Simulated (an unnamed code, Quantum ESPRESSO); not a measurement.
# Ti(0001), 4 layers, one monolayer of C on hcp sites: vacuum level and surface dipole, part 4 of 6

Aim: the work function of each face of Ti(0001), 4 layers, one monolayer of C on hcp sites, and how it moves with functional, pseudopotentials and boundary condition.

Quantum ESPRESSO 7.5; plane-wave DFT, PBE, GBRV ultrasoft pseudopotentials; geometry and cross-check by the unnamed code with PAW datasets.

So far. Step 8 (SCF with pw.x: open boundaries by the effective …): The upper level is 6.531 eV against 6.538 eV from the periodic run.

## Step 9: Self-consistent run: PBE, SPMS norm-conserving

Next, another level on the same atoms.

Level of this step: plane-wave DFT, PBE, SPMS norm-conserving pseudopotentials (Quantum ESPRESSO 7.5).

spms-pbe.in

```
&control
  prefix = 'spms-pbe'
  outdir = './out'
  pseudo_dir = './pseudo'
  calculation = 'scf'
  tprnfor = .true.
/
&system
  ibrav = 0
  nat = 5
  ntyp = 2
  ecutwfc = 60
  ecutrho = 240
  occupations = 'smearing'
  smearing = 'mv'
  degauss = 0.02
  assume_isolated = 'esm'
  esm_bc = 'bc1'
/
&electrons
  conv_thr = 1e-07
  mixing_beta = 0.4
  electron_maxstep = 120
  mixing_mode = 'local-TF'
/
ATOMIC_SPECIES
  Ti  47.8670  22_Ti_12_2.0_2.8_pbe_n_v1.0.upf
  C   12.0110  06_C_4_1.2_1.2_pbe_n_v1.0.upf
CELL_PARAMETERS angstrom
  2.95000000002073 0.00000000000000 0.00000000000000
  1.47500000001037 2.55477494118205 0.00000000000000
  0.00000000000000 0.00000000000000 26.02690000000000
ATOMIC_POSITIONS crystal
  Ti  0.666666666667 0.666666666667 -0.154597634155
  Ti  -0.000000000000 -0.000000000000 -0.064602283155
  Ti  0.666666666667 0.666666666667 0.022580940171
  Ti  -0.000000000000 -0.000000000000 0.123292815694
  C   0.666666666667 0.666666666667 0.154597634155
K_POINTS automatic
  12 12 1 0 0 0
```

Launch:

```console
$ OMP_NUM_THREADS=1 mpirun -n 4 pw.x -nk 4 -in spms-pbe.in > spms-pbe.out
```

The program printed:

```text
[banner, memory and clock lines left out]
Program PWSCF v.7.5 starts
[citation notice left out]

[...]
Message from routine setup:
[...]
bravais-lattice index     =            0
     lattice parameter (alat)  =       5.5747  a.u.
     unit-cell volume          =    1323.7126 (a.u.)^3
     number of atoms/cell      =            5
     number of atomic types    =            2
     number of electrons       =        52.00
     number of Kohn-Sham states=           31
     kinetic-energy cutoff     =      60.0000  Ry
     charge density cutoff     =     240.0000  Ry
     scf convergence threshold =      1.0E-07
     mixing beta               =       0.4000
     number of iterations used =            8  local-TF  mixing
     Exchange-correlation= PBE
                           (   1   4   3   4   0   0   0)

     Effective Screening Medium Method
     Boundary Conditions: Vacuum-Slab-Vacuum
     total charge in unit cell        =   0.0000
     grid points for fit at edges     =        4

[...]
PseudoPot. # 1 for Ti read from file:
     ./pseudo/22_Ti_12_2.0_2.8_pbe_n_v1.0.upf
     Pseudo is Norm-conserving + core correction, Zval = 12.0
     Generated using ONCVPSP code by D. R. Hamann
     Using radial grid of 1584 points,  6 beta functions with:
                l(1) =   0
                l(2) =   0
                l(3) =   1
                l(4) =   1
                l(5) =   2
                l(6) =   2

     PseudoPot. # 2 for C  read from file:
     ./pseudo/06_C_4_1.2_1.2_pbe_n_v1.0.upf
     Pseudo is Norm-conserving + core correction, Zval =  4.0
     Generated using ONCVPSP code by D. R. Hamann
     Using radial grid of 1246 points,  4 beta functions with:
                l(1) =   0
                l(2) =   0
                l(3) =   1
                l(4) =   1

     atomic species   valence    mass     pseudopotential
     Ti               12.00    47.86700     Ti( 1.00)
     C                 4.00    12.01100     C ( 1.00)

      6 Sym. Ops. (no inversion) found

[...]
number of k points=    19  Marzari-Vanderbilt smearing, width (Ry)=  0.0200
[...]
Dense  grid:    83277 G-vectors     FFT dimensions: (  27,  27, 243)

     Initial potential from superposition of free atoms

     starting charge      51.9936, renormalised to      52.0000

     negative rho (up, down):  2.120E-05 0.000E+00
     Starting wfcs are   44 randomized atomic wfcs

     Self-consistent Calculation

     iteration #  1     ecut=    60.00 Ry     beta= 0.40
     Davidson diagonalization with overlap
     ethr =  1.00E-02,  avg # of iterations =  1.6

     negative rho (up, down):  6.543E-08 0.000E+00

     total energy              =    -480.69582541 Ry
     estimated scf accuracy    <       6.70218942 Ry

     iteration #  2     ecut=    60.00 Ry     beta= 0.40
[...]
negative rho (up, down):  1.939E-05 0.000E+00

[...]
total energy              =    -480.59372848 Ry
     estimated scf accuracy    <       2.14033224 Ry

     iteration #  3     ecut=    60.00 Ry     beta= 0.40
[...]
negative rho (up, down):  1.168E-08 0.000E+00

[...]
total energy              =    -480.71379022 Ry
     estimated scf accuracy    <       0.13590372 Ry

     iteration #  4     ecut=    60.00 Ry     beta= 0.40
[...]
c_bands:  1 eigenvalues not converged
     c_bands:  3 eigenvalues not converged
     c_bands:  3 eigenvalues not converged
[...]
negative rho (up, down):  1.254E-08 0.000E+00

[...]
total energy              =    -481.25709054 Ry
     estimated scf accuracy    <       0.97194120 Ry

     iteration #  5     ecut=    60.00 Ry     beta= 0.40
[...]
c_bands:  2 eigenvalues not converged
[...]
negative rho (up, down):  3.881E-07 0.000E+00

[...]
total energy              =    -481.19125352 Ry
     estimated scf accuracy    <       0.96950881 Ry

     iteration #  6     ecut=    60.00 Ry     beta= 0.40
[...]
negative rho (up, down):  8.259E-07 0.000E+00

[...]
total energy              =    -481.14878259 Ry
     estimated scf accuracy    <       0.79933645 Ry

[...]
iteration # 63     ecut=    60.00 Ry     beta= 0.40
[...]
negative rho (up, down):  2.704E-05 0.000E+00

[...]
total energy              =    -481.08789233 Ry
     estimated scf accuracy    <       0.00000038 Ry

     iteration # 64     ecut=    60.00 Ry     beta= 0.40
[...]
negative rho (up, down):  1.304E-07 0.000E+00

[...]
total energy              =    -481.08790469 Ry
     estimated scf accuracy    <       0.00000121 Ry

     iteration # 65     ecut=    60.00 Ry     beta= 0.40
[...]
negative rho (up, down):  1.153E-07 0.000E+00

[...]
total energy              =    -481.08790483 Ry
     estimated scf accuracy    <       0.00000011 Ry

     iteration # 66     ecut=    60.00 Ry     beta= 0.40
[...]
End of self-consistent calculation

          k = 0.0000 0.0000 0.0000 ( 10297 PWs)   bands (ev):

   -62.4142 -62.2666 -62.1126 -60.8579 -38.8251 -38.6342 -38.3676 -38.3676
   -38.2361 -38.2361 -38.2217 -38.1165 -38.1165 -37.2312 -36.9216 -36.9216
   -15.2029 -11.0228  -9.7631  -8.5098  -8.0903  -6.9005  -6.9005  -5.8917
    -5.5008  -4.9474  -4.6873  -4.6812  -4.6591  -4.6519  -4.6257

          k = 0.0000 0.0962 0.0000 ( 10302 PWs)   bands (ev):

   -62.4095 -62.2615 -62.1089 -60.8523 -38.8161 -38.6317 -38.3992 -38.3748
   -38.2799 -38.2440 -38.2079 -38.1438 -38.1222 -37.2261 -36.9628 -36.9310
   -15.0834 -10.8392  -9.5999  -8.3675  -7.9772  -7.0713  -6.8101  -5.8679
    -5.4757  -5.1949  -4.8836  -4.7133  -4.6001  -4.5758  -4.5508

[...]
the Fermi energy is    -5.4395 ev

!    total energy              =    -481.08790445 Ry
     estimated scf accuracy    <       0.00000010 Ry
     smearing contrib. (-TS)   =      -0.00218309 Ry
     internal energy E=F+TS    =    -481.08572136 Ry

     The total energy is F=E-TS. E is the sum of the following terms:
     one-electron contribution =    7740.62554494 Ry
     hartree contribution      =   -3887.19884514 Ry
     xc contribution           =     -72.45991535 Ry
     ewald contribution        =   -4262.05250580 Ry

     convergence has been achieved in  66 iterations

     Forces acting on atoms (cartesian axes, Ry/au):

     atom    1 type  1   force =     0.00000000    0.00000000    0.01651446
     atom    2 type  1   force =     0.00000000    0.00000000   -0.01587639
     atom    3 type  1   force =    -0.00000000   -0.00000000   -0.00013024
     atom    4 type  1   force =     0.00000000    0.00000000    0.00080765
     atom    5 type  2   force =     0.00000000    0.00000000   -0.00108338

     Total force =     0.022948     Total SCF correction =     0.001718

[...]
```

This step gave:

```
free energy                                                    : -6545.5344 eV
Fermi energy                                                   : -5.439 eV
vacuum line at the lower end of the cell, over the Fermi level : 4.359 eV
vacuum line at the upper end of the cell, over the Fermi level : 6.520 eV
```

The potential energy, planar mean oscillates, so the rows of the table below give means over windows of 2 Å about each position, cut where the curve ends. Its maxima inside the range that stand out by 2 % of the span (Å: eV): -2.9: -0.220, -0.5: -0.727, 1.9: 0.889. Its minima: -4.1: -18.6, -1.7: -18.4, 0.6: -18.4, 3.2: -18.0.

Electrostatic potential energy of an electron; zero at the Fermi level. The potential energy, planar mean by z; means over each step:

```tsv
z (Å)	potential energy, planar mean (eV)
-12	4.36
-10	4.36
-8	4.34
-6	3.06
-4	-9.60
-2	-9.03
0	-8.53
2	-3.95
4	-8.34
6	6.30
8	6.52
10	6.52
12	6.52
```

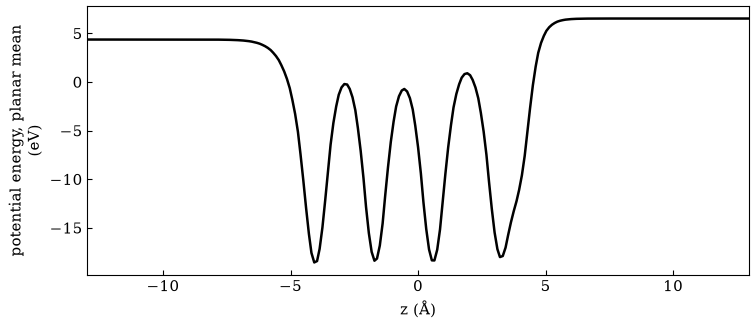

Potential energy, planar mean against z.

The upper face goes from 6.531 eV (PBE, GBRV) to 6.520 eV, a change of -0.011 eV, a small one, from the pseudopotentials and their cutoffs.

## Step 10: SCF with pw.x: revPBE, GBRV ultrasoft

Level of this step: plane-wave DFT, revPBE, GBRV ultrasoft pseudopotentials made under PBE (Quantum ESPRESSO 7.5). input_dft overrides the functional of the files.

gbrv-revpbe.in, as its differences from the input of step 9:

```diff
@@ -1,3 +1,3 @@
 &control
-  prefix = 'spms-pbe'
+  prefix = 'gbrv-revpbe'
   outdir = './out'
@@ -11,4 +11,5 @@
   ntyp = 2
-  ecutwfc = 60
-  ecutrho = 240
+  ecutwfc = 40
+  ecutrho = 200
+  input_dft = 'revpbe'
   occupations = 'smearing'
@@ -26,4 +27,4 @@
 ATOMIC_SPECIES
-  Ti  47.8670  22_Ti_12_2.0_2.8_pbe_n_v1.0.upf
-  C   12.0110  06_C_4_1.2_1.2_pbe_n_v1.0.upf
+  Ti  47.8670  ti_pbe_v1.4.uspp.F.UPF
+  C   12.0110  c_pbe_v1.2.uspp.F.UPF
 CELL_PARAMETERS angstrom
```

Launch:

```console
$ OMP_NUM_THREADS=1 mpirun -n 4 pw.x -nk 4 -in gbrv-revpbe.in > gbrv-revpbe.out
```

The program printed:

```text
[banner, memory and clock lines left out]
Program PWSCF v.7.5 starts
[citation notice left out]

[...]
Message from routine setup:
[...]
bravais-lattice index     =            0
     lattice parameter (alat)  =       5.5747  a.u.
     unit-cell volume          =    1323.7126 (a.u.)^3
     number of atoms/cell      =            5
     number of atomic types    =            2
     number of electrons       =        52.00
     number of Kohn-Sham states=           31
     kinetic-energy cutoff     =      40.0000  Ry
     charge density cutoff     =     200.0000  Ry
     scf convergence threshold =      1.0E-07
     mixing beta               =       0.4000
     number of iterations used =            8  local-TF  mixing
     Exchange-correlation= REVPBE
                           (   1   4   4   4   0   0   0)

     Effective Screening Medium Method
     Boundary Conditions: Vacuum-Slab-Vacuum
     total charge in unit cell        =   0.0000
     grid points for fit at edges     =        4

[...]
PseudoPot. # 1 for Ti read from file:
     ./pseudo/ti_pbe_v1.4.uspp.F.UPF
     Pseudo is Ultrasoft + core correction, Zval = 12.0
     Generated by new atomic code, or converted to UPF format
     Using radial grid of  851 points,  6 beta functions with:
                l(1) =   0
                l(2) =   0
                l(3) =   1
                l(4) =   1
                l(5) =   2
                l(6) =   2
     Q(r) pseudized with  6 coefficients,  rinner =    1.000   1.000   1.000
                                                       1.000   1.000

     PseudoPot. # 2 for C  read from file:
     ./pseudo/c_pbe_v1.2.uspp.F.UPF
     Pseudo is Ultrasoft + core correction, Zval =  4.0
     Generated by new atomic code, or converted to UPF format
     Using radial grid of  721 points,  4 beta functions with:
                l(1) =   0
                l(2) =   0
                l(3) =   1
                l(4) =   1
     Q(r) pseudized with  8 coefficients,  rinner =    1.100   1.100   1.100

     atomic species   valence    mass     pseudopotential
     Ti               12.00    47.86700     Ti( 1.00)
     C                 4.00    12.01100     C ( 1.00)

      6 Sym. Ops. (no inversion) found

[...]
number of k points=    19  Marzari-Vanderbilt smearing, width (Ry)=  0.0200
[...]
Dense  grid:    63437 G-vectors     FFT dimensions: (  25,  25, 225)

     Smooth grid:    45343 G-vectors     FFT dimensions: (  24,  24, 200)

     Check: negative core charge=   -0.000003

     Initial potential from superposition of free atoms

     starting charge      47.9998, renormalised to      52.0000

     negative rho (up, down):  1.188E-02 0.000E+00
     Starting wfcs are   44 randomized atomic wfcs

     Self-consistent Calculation

     iteration #  1     ecut=    40.00 Ry     beta= 0.40
     Davidson diagonalization with overlap
     c_bands:  2 eigenvalues not converged
     c_bands:  2 eigenvalues not converged
     c_bands:  2 eigenvalues not converged
     ethr =  1.00E-02,  avg # of iterations = 16.5

     negative rho (up, down):  5.058E-02 0.000E+00

     total energy              =    -493.88347105 Ry
     estimated scf accuracy    <     403.72673276 Ry

     iteration #  2     ecut=    40.00 Ry     beta= 0.40
[...]
negative rho (up, down):  1.388E-01 0.000E+00

[...]
total energy              =    -480.20831001 Ry
     estimated scf accuracy    <     293.87734459 Ry

     iteration #  3     ecut=    40.00 Ry     beta= 0.40
[...]
c_bands:  5 eigenvalues not converged
     c_bands:  4 eigenvalues not converged
     c_bands:  3 eigenvalues not converged
     c_bands:  2 eigenvalues not converged
[...]
negative rho (up, down):  1.071E-01 0.000E+00

[...]
total energy              =    -484.23571408 Ry
     estimated scf accuracy    <      59.32968573 Ry

     iteration #  4     ecut=    40.00 Ry     beta= 0.40
[...]
c_bands:  2 eigenvalues not converged
[...]
negative rho (up, down):  7.832E-02 0.000E+00

[...]
total energy              =    -486.00958575 Ry
     estimated scf accuracy    <      10.45759309 Ry

     iteration #  5     ecut=    40.00 Ry     beta= 0.40
[...]
negative rho (up, down):  5.846E-02 0.000E+00

[...]
total energy              =    -487.22902351 Ry
     estimated scf accuracy    <       2.53943587 Ry

     iteration #  6     ecut=    40.00 Ry     beta= 0.40
[...]
c_bands:  1 eigenvalues not converged
     c_bands:  1 eigenvalues not converged
[...]
negative rho (up, down):  4.508E-02 0.000E+00

[...]
total energy              =    -487.95074654 Ry
     estimated scf accuracy    <       9.24658304 Ry

[...]
iteration # 69     ecut=    40.00 Ry     beta= 0.40
[...]
c_bands:  1 eigenvalues not converged
[...]
negative rho (up, down):  7.256E-03 0.000E+00

[...]
total energy              =    -488.39771249 Ry
     estimated scf accuracy    <       0.00000030 Ry

     iteration # 70     ecut=    40.00 Ry     beta= 0.40
[...]
c_bands:  1 eigenvalues not converged
[...]
negative rho (up, down):  7.251E-03 0.000E+00

[...]
total energy              =    -488.39769998 Ry
     estimated scf accuracy    <       0.00000018 Ry

     iteration # 71     ecut=    40.00 Ry     beta= 0.40
[...]
negative rho (up, down):  7.252E-03 0.000E+00

[...]
total energy              =    -488.39769846 Ry
     estimated scf accuracy    <       0.00000023 Ry

     iteration # 72     ecut=    40.00 Ry     beta= 0.40
[...]
negative rho (up, down):  7.260E-03 0.000E+00

[...]
End of self-consistent calculation

          k = 0.0000 0.0000 0.0000 (  5715 PWs)   bands (ev):

   -62.3766 -62.2360 -62.0838 -60.8147 -38.7916 -38.6005 -38.3289 -38.3289
   -38.2011 -38.2011 -38.1898 -38.0823 -38.0823 -37.1958 -36.8856 -36.8856
   -15.1351 -10.9550  -9.6962  -8.4405  -8.0104  -6.8435  -6.8435  -5.8260
    -5.4299  -4.8964  -4.6238  -4.6232  -4.5949  -4.5936  -4.5634

          k = 0.0000 0.0962 0.0000 (  5701 PWs)   bands (ev):

   -62.3719 -62.2310 -62.0801 -60.8092 -38.7826 -38.5979 -38.3604 -38.3361
   -38.2452 -38.2089 -38.1753 -38.1095 -38.0880 -37.1907 -36.9265 -36.8950
   -15.0153 -10.7714  -9.5332  -8.2987  -7.8986  -7.0115  -6.7536  -5.8027
    -5.4045  -5.1401  -4.8199  -4.6529  -4.5371  -4.5125  -4.4861

[...]
the Fermi energy is    -5.3762 ev

!    total energy              =    -488.39768006 Ry
     estimated scf accuracy    <       0.00000001 Ry
     smearing contrib. (-TS)   =      -0.00224534 Ry
     internal energy E=F+TS    =    -488.39543472 Ry

     The total energy is F=E-TS. E is the sum of the following terms:
     one-electron contribution =    7731.05790612 Ry
     hartree contribution      =   -3881.50258952 Ry
     xc contribution           =     -75.89824552 Ry
     ewald contribution        =   -4262.05250580 Ry

     convergence has been achieved in  72 iterations

     negative rho (up, down):  7.260E-03 0.000E+00

     Forces acting on atoms (cartesian axes, Ry/au):

     atom    1 type  1   force =     0.00000000    0.00000000    0.01255517
     atom    2 type  1   force =     0.00000000    0.00000000   -0.01586353
     atom    3 type  1   force =     0.00000000    0.00000000    0.00069945
     atom    4 type  1   force =     0.00000000    0.00000000    0.00221485
     atom    5 type  2   force =     0.00000000    0.00000000    0.00051701

     Total force =     0.020370     Total SCF correction =     0.000713

[...]
```

This step gave:

```
free energy                                                    : -6644.9890 eV
Fermi energy                                                   : -5.376 eV
vacuum line at the lower end of the cell, over the Fermi level : 4.303 eV
vacuum line at the upper end of the cell, over the Fermi level : 6.450 eV
```

The potential energy, planar mean oscillates, so the rows of the table below give means over windows of 2 Å about each position, cut where the curve ends. Its maxima inside the range that stand out by 2 % of the span (Å: eV): -2.9: -0.283, -0.6: -0.796, 1.9: 0.792. Its minima: -4.0: -19.6, -1.7: -19.3, 0.6: -19.5, 3.2: -19.0.

Electrostatic potential energy of an electron; zero at the Fermi level. The potential energy, planar mean by z; means over each step:

```tsv
z (Å)	potential energy, planar mean (eV)
-12	4.30
-10	4.30
-8	4.28
-6	2.96
-4	-10.3
-2	-9.70
0	-9.12
2	-4.36
4	-9.03
6	6.23
8	6.45
10	6.45
12	6.45
```

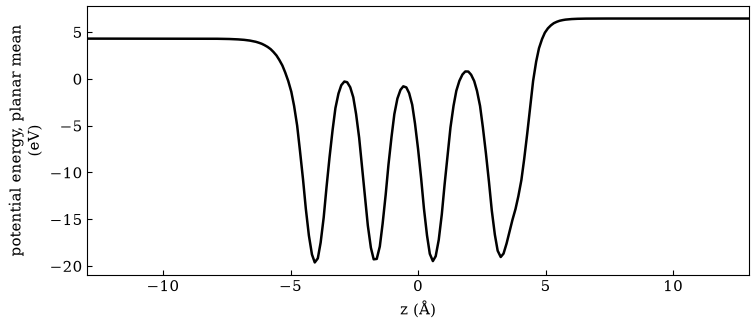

Potential energy, planar mean against z.

The upper face goes from 6.531 eV (PBE, GBRV) to 6.450 eV, a change of -0.081 eV.

(Part 4 of 6 ends here.)

[Logs are printed without paths, hosts, clocks, repeated set-up lines and the standing remarks that a program may print on its own settings, such as how far it seeks lower states.]

[Hosts, paths, dates, database ids (printed as entryN), source tags and the programs' standing remarks are cut or masked in the printed files.]

[Maps of the electrostatic potential energy from the unnamed code leave out the sawtooth potential of an applied field or a dipole correction, so their vacuum need not be flat; planar profiles and work functions include it.]
